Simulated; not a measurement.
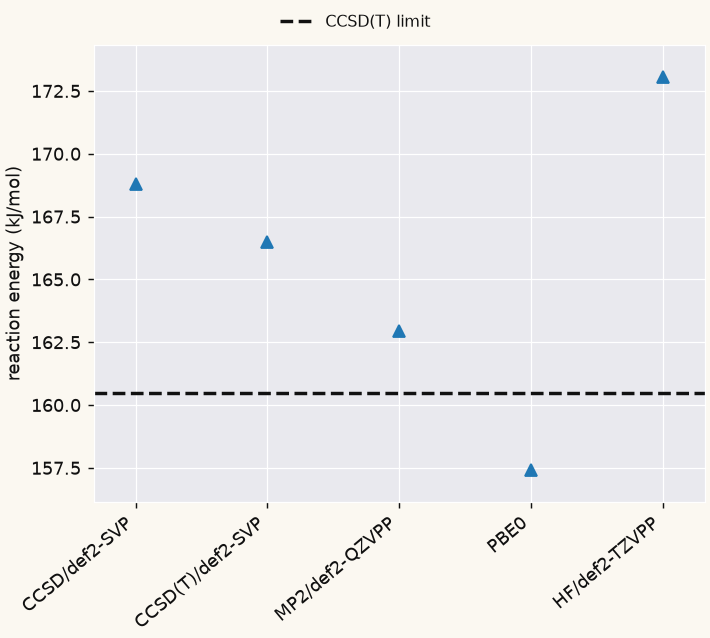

Electronic reaction energy of GaH₂SeSF ([F][Ga]([SH])[SeH]) + CH₄FN (NCF) → CH₄FNSe (NC(F)[SeH]) + GaH₂SF ([F][GaH][SH]) (SMILES in brackets) at several levels (functionals in def2-TZVPP unless a basis is named), isolated molecules at PBE0-D4 triple-zeta geometries, minima by their frequencies, no zero-point or thermal terms. The line is frozen-core CCSD(T) at the basis limit (MP2 extrapolated from triple and quadruple zeta, plus CCSD(T) less MP2 in a smaller set). The distance of CCSD/def2-SVP, CCSD(T)/def2-SVP and MP2/def2-QZVPP to the limit includes basis error.

Which level comes closest to the line (CCSD(T) limit), and which misses most?

Answer. Closest MP2/def2-QZVPP (163.0 kJ/mol), against 160.5 kJ/mol; farthest HF/def2-TZVPP (173.1 kJ/mol).

What range do the values span, the line included?

Answer. From 157.4 kJ/mol (PBE0) to 173.1 kJ/mol (HF/def2-TZVPP).

Caveats: no scalar relativity up to krypton; outer-core shells are correlated without core-valence functions, which makes the correlated values less sure.
